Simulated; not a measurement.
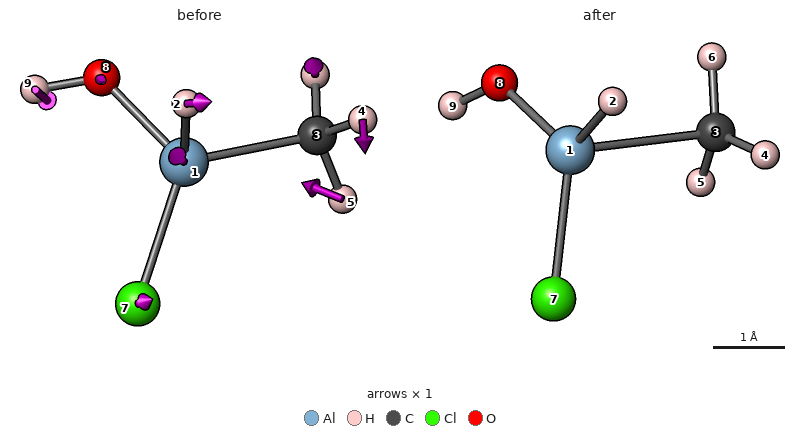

The structure of CH₅AlClO (multiplicity 2) before (left) and after (right) a relaxation, at one scale. The purple arrows give the displacements, at their true length.

The picture is a ball-and-stick view, seen face on.

The run was meant to prepare an end point of a later path (reaction) calculation, from a guessed geometry; whether the relaxed structure still is that end point isn't judged here.

All numbers below come from an electronic-structure code, UKS PBE0-D4/def2-SVP.

The input:
```yaml
crystal:
  periodic: [false, false, false]
  atoms:
    - { symbol: Al, position_ang: [-0.011982, -0.129558, 0.477752] }
    - { symbol: H, position_ang: [0.183374, -1.666149, 0.88931] }
    - { symbol: C, position_ang: [1.627659, -6.6e-05, -0.648707] }
    - { symbol: H, position_ang: [1.948048, -0.968013, -1.054141] }
    - { symbol: H, position_ang: [1.380264, 0.689532, -1.472556] }
    - { symbol: H, position_ang: [2.418246, 0.419223, -0.00691] }
    - { symbol: Cl, position_ang: [-1.885708, 0.400264, -0.361518] }
    - { symbol: O, position_ang: [0.205654, 0.137189, 2.175464] }
    - { symbol: H, position_ang: [-0.524454, 0.316378, 2.777607] }
magnetization:
  spin_polarized: true
  initial_magnetization: 1
basis:
  gaussian: { orbitals: def2-SVP }
hamiltonian:
  xc: pbe0
  dispersion: d4
relax:
  f_tol: 0.03
  max_steps: 50
```

Run as
```bash
dft run input.yaml --threads 4 --pin off --max-ram 5120MiB --backend cpu --events-out ev --progress --plain --runs-dir out
```

Q: Describe what moved and what it gained.

A: The largest move after the best rigid fit is that of H9, 0.82 Å. Largest moves by element: H 0.82 Å, Al 0.49 Å, Cl 0.34 Å, O 0.16 Å, C 0.07 Å. Among the contacts that change: Al1–C3 1.994 → 2.299 Å, Al1–O8 1.732 → 1.706 Å, Al1–H2 1.603 → 1.592 Å, C3–H5 1.102 → 1.096 Å. Bond angles that change, for instance: H2–Al1–O8 83.1° → 117.2°, C3–Al1–Cl7 119.1° → 101.5°, C3–Al1–O8 116.1° → 102.5°. The energy falls by 0.395 eV in 14 geometry steps. Largest force component: 1.3 eV/Å at the start, 0.029 eV/Å at the end.

The PBE0-D4/def2-SVP relaxation behind this (9 atoms in its input) took 46 s on 4 threads of Arm Neoverse N1, with a peak memory of 0.25 GiB. The host was shared with other jobs. The program was a development build.
